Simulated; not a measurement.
# AlH5N2O: what the fields show

Input

```
crystal:
  periodic: [false, false, false]
  atoms:
    - {symbol: N, position_ang: [-0.364230, 1.207867, -1.153117]}
    - {symbol: Al, position_ang: [-0.188439, 0.054218, 0.168162]}
    - {symbol: N, position_ang: [1.100059, -1.156777, 0.164636]}
    - {symbol: O, position_ang: [-1.315503, 0.170150, 1.432691]}
    - {symbol: H, position_ang: [0.220759, 1.263824, -1.968671]}
    - {symbol: H, position_ang: [-1.082831, 1.911159, -1.186165]}
    - {symbol: H, position_ang: [1.789247, -1.260802, -0.561101]}
    - {symbol: H, position_ang: [1.253202, -1.842355, 0.884448]}
    - {symbol: H, position_ang: [-1.323763, -0.393482, 2.202016]}
basis:
  gaussian: {orbitals: def2-TZVPP}
hamiltonian: {xc: pbe0, dispersion: d4}
output: {orbitals: {seedname: orbitals}}
```

Command:

```sh
dft run in.yaml --threads 2 --pin off --events-out ev --progress --plain --max-ram 32768MiB --backend cpu
```

Geometry: PBE0-D4/def2-TZVP.

All numbers below come from RKS PBE0-D4/def2-TZVPP.

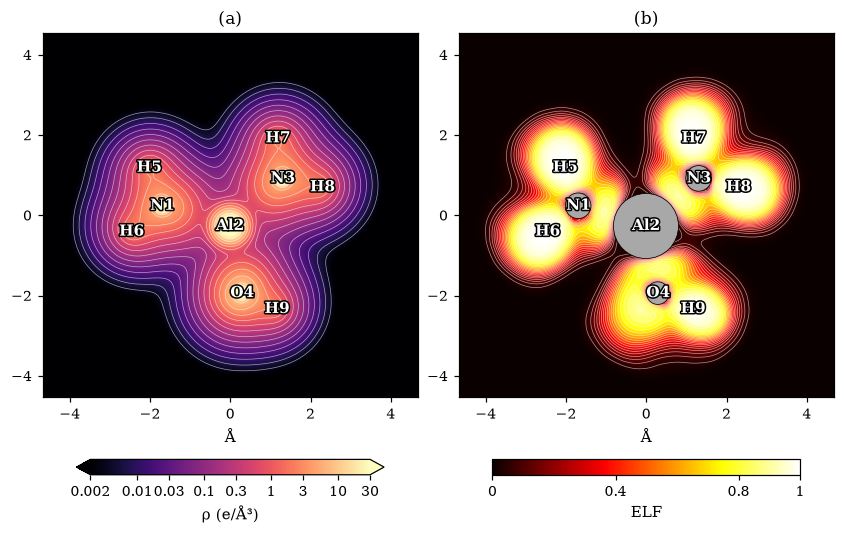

Figure 1. (a) electron density; (b) ELF on the molecular plane. Grey discs cover the atomic cores in the ELF map.

Interpret the plot.

The section cuts through N, Al, O and H sites. Al–O (1.70 Å): the density is about 0.9 e/Å³ at the midpoint; the ELF peaks at about 0.85 in the valence shell of O, 0.6 Å from its nucleus, and is about 0.45 at the midpoint. Al–N (1.76 Å): ρ at the midpoint is about 0.87 e/Å³; the ELF peaks at about 0.90 in the valence shell of N, 0.7 Å from its nucleus, and is about 0.65 at the midpoint. O–H (0.95 Å): the density is about 3.8 e/Å³ at the midpoint; the ELF climbs to about 1 towards the hydrogen, as it does in any bond to H: a covalent bond by its length. N–H (1.01 Å): ρ at the midpoint is about 2.9 e/Å³; the ELF climbs to about 1 towards the hydrogen; an ordinary covalent bond to hydrogen. The ELF also peaks beside O4, away from the bonds: lone-pair regions.

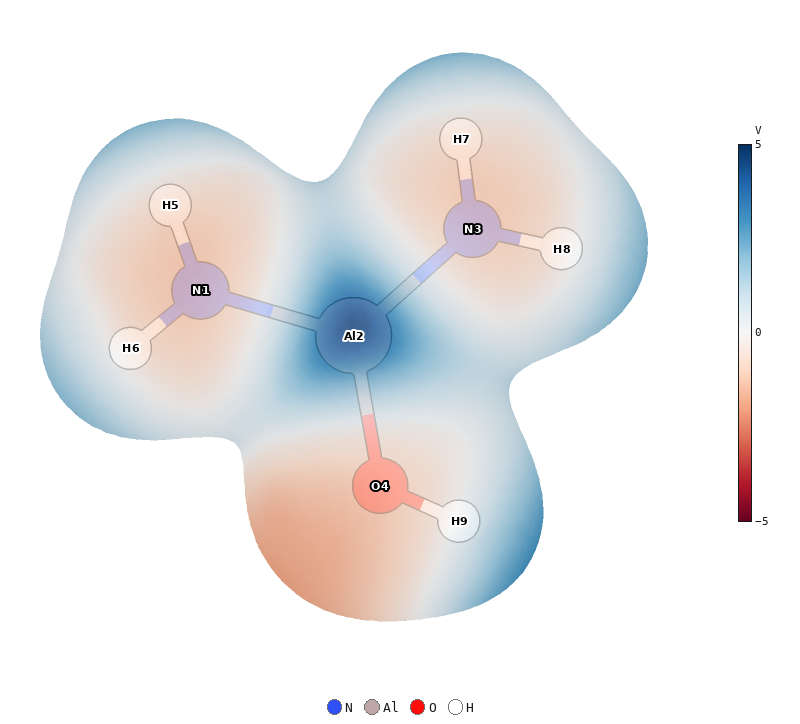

Figure 2. The electrostatic potential painted on the density surface at 0.004 e/bohr³, seen across its widest extent; red is negative and blue positive.

Which sites attract a positive test charge, and which a negative one?

A positive charge is drawn to the negative regions and a negative charge to the positive ones. The most negative region (about −1.9 V, or −44 kcal/mol for a unit charge) lies over O4, the most positive (about +4.3 V, or +99 kcal/mol for a unit charge) over Al2. O4 is a likely acceptor of a hydrogen bond.

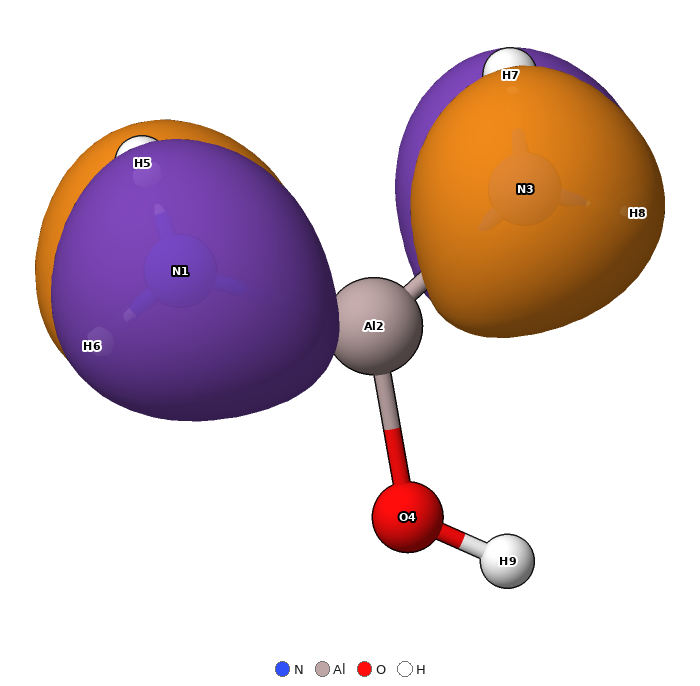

Figure 3. The HOMO at ±0.08 Å⁻³ᐟ² (orange and purple are the two phases), seen across its widest extent.

What is the character of this orbital?

Its weight (Hirshfeld) is mainly on N1 (about 45 %) and N3 (about 30 %); it changes sign across the molecular plane (π type); π-antibonding (a node) across Al2–N3. Its energy is −6.89 eV.

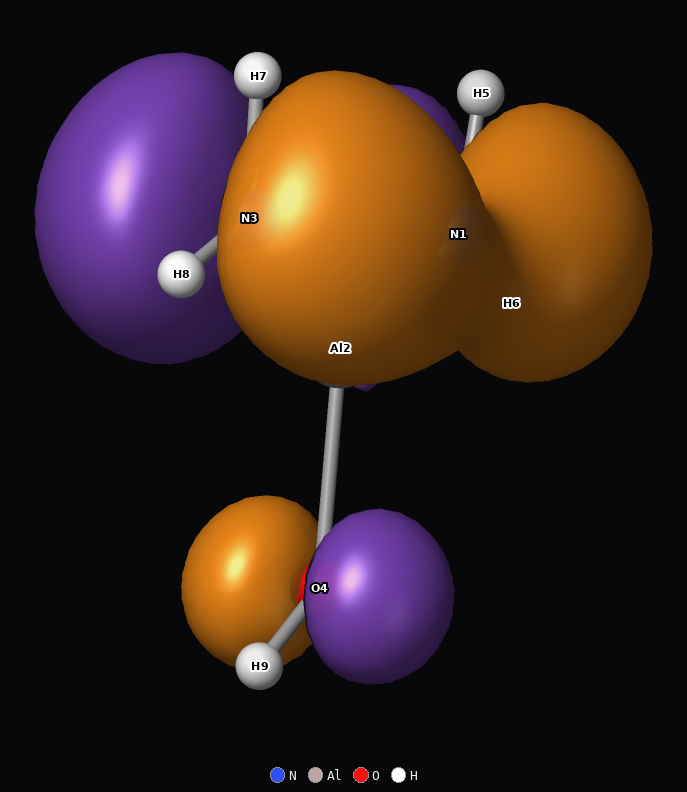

Figure 4. The HOMO−1 at ±0.1 Å⁻³ᐟ² (orange and purple are the two phases), seen at an oblique angle.

What is the character of this orbital?

Its weight (Hirshfeld) is mainly on N3 (about 40 %), N1 (about 25 %), Al2 (about 15 %) and O4 (about 5 %); it changes sign across the molecular plane (π type); π-bonding across N1–Al2 and Al2–N3; π-antibonding (a node) across Al2–O4. Its energy is −7.42 eV.

The PBE0-D4/def2-TZVPP single point behind this (9 atoms in its input) took 2.6 s (wall time) on 2 threads (processor not recorded). The program was a development build.
